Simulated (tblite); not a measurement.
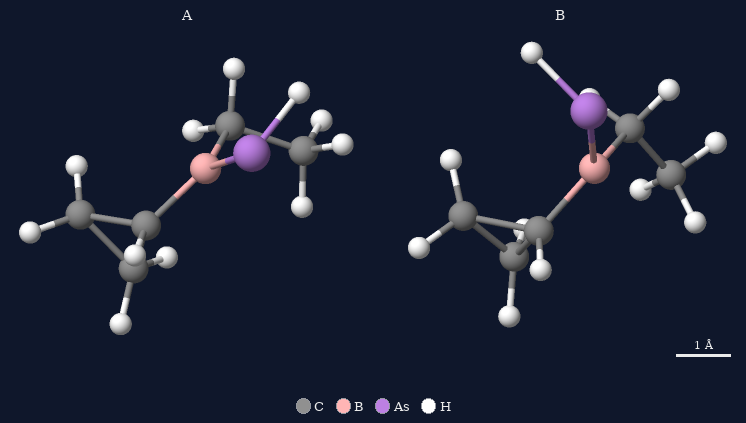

Two geometries of C5H11AsB (multiplicity 2), drawn at one scale. One is the start of a relaxation, the other its converged end. A ball-and-stick model, seen from a free direction.

These are results of GFN2-xTB geometry optimisation, gas phase (tblite), not measurements. 

Question: Which of the two is the end point?

Answer: Structure A is the relaxed one. An H atom moves most after the best rigid fit: 2.76 Å. Largest moves by element: H 2.76 Å, As 1.04 Å, C 0.59 Å, B 0.30 Å. Some distances before and after: As–B 2.062 → 1.984 Å, C–H 1.127 → 1.080 Å, C–C 1.521 → 1.482 Å, C–C 1.505 → 1.535 Å. Bond angles that change, for instance: B–As–H 107.4° → 95.5°, C–B–As 114.9° → 121.4°, C–C–H 124.1° → 117.7°. Among other motions, torsion angles change about As–B by about 80°, B–C by about 65°, C–C by about 30°. The energy falls by 1.091 eV in 193 geometry steps. The run took 1.1 s on 1 thread of Arm Neoverse V2, on a shared host.
